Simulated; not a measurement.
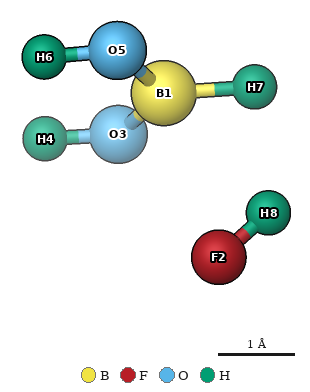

This is the input geometry for a relaxation of BH$_{4}$O$_{2}$F. The picture is a ball-and-stick view, seen from a free direction.

The run was meant to prepare an end point of a later path (reaction) calculation, from a guessed geometry; whether the relaxed structure still is that end point isn't judged here.

These are results of RKS B3LYP/cc-pVDZ, not measurements.

Input
```yaml
crystal:
  periodic: [false, false, false]
  atoms:
    - { symbol: B, position_ang: [-0.014778, 0.422757, -0.341879] }
    - { symbol: F, position_ang: [0.053345, 0.108873, 2.164842] }
    - { symbol: O, position_ang: [1.178456, -0.170324, -0.631028] }
    - { symbol: H, position_ang: [1.111998, -1.080668, -0.951273] }
    - { symbol: O, position_ang: [-1.263009, -0.080745, -0.559966] }
    - { symbol: H, position_ang: [-1.281203, -0.995248, -0.874599] }
    - { symbol: H, position_ang: [0.038918, 1.551383, 0.057546] }
    - { symbol: H, position_ang: [0.085772, 0.970872, 1.824157] }
basis:
  gaussian: { orbitals: cc-pVDZ }
hamiltonian:
  xc: b3lyp
relax:
  f_tol: 0.03
  max_steps: 50
```

Launched with:
```bash
dft run input.yaml --threads 1 --pin off --max-ram 2048MiB --backend cpu --events-out ev --progress --plain --runs-dir out
```

Q: Where does the relaxation end?

A: Over 5 geometry steps the energy falls by 0.61 kcal/mol. The largest force component goes from 0.29 to 0.028 eV/Å. The largest move after the best rigid fit is that of F2, 0.26 Å. Largest moves by element: F 0.26 Å, H 0.09 Å, O 0.05 Å, B 0.04 Å. Some distances before and after: B1–H7 1.198 → 1.210 Å.

The structure at the end:

```xyz
8

B    -0.0150    0.3965   -0.3756
F     0.0683    0.2266    2.4011
O     1.1762   -0.1907   -0.6744
H     1.1109   -1.0843   -1.0408
O    -1.2628   -0.1011   -0.5955
H    -1.2866   -0.9962   -0.9637
H     0.0411    1.5082    0.0992
H     0.0773    0.9679    1.8373
```

The end point in the same view:

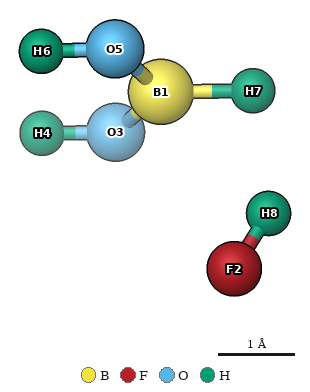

Run time: the B3LYP/cc-pVDZ relaxation behind this (8 atoms in its input) took 16 s of wall time on one thread of Arm Neoverse V1, with a peak memory of 0.13 GiB. The host was shared, and the program was a development build.
